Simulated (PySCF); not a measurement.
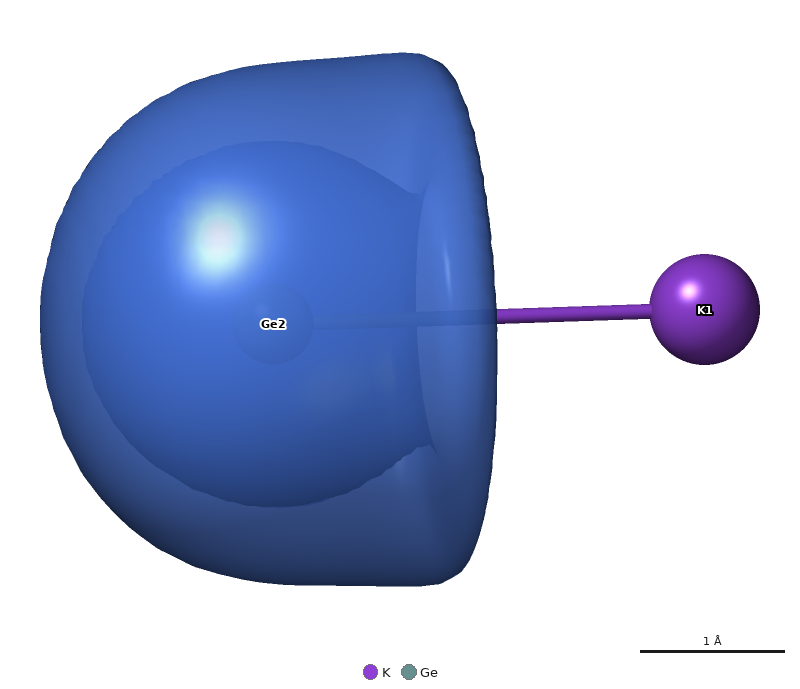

*KGe (quartet). Isosurface of the electron localisation function at 0.75 (blue), seen from one side. Only the valence region is drawn (cores and ρ < 0.01 e/Å³ removed).*

Level of theory: PBE0/pcseg-1, non-relativistic, at a bond length of 3.072 Å in PySCF 2.14.0.

```xyz
2

K     0.0000    0.0000   -2.0117
Ge    0.0000    0.0000    1.0603
```

### Identify the bonds, lone pairs and shells in this picture.

At this value the surface marks out one region wrapped around Ge (its valence shell).

Values along some short contacts:
K–Ge (3.07 Å): the ELF peaks at about 0.60 in the valence shell of Ge, 1.2 Å from its nucleus, and is about 0.20 at the midpoint.
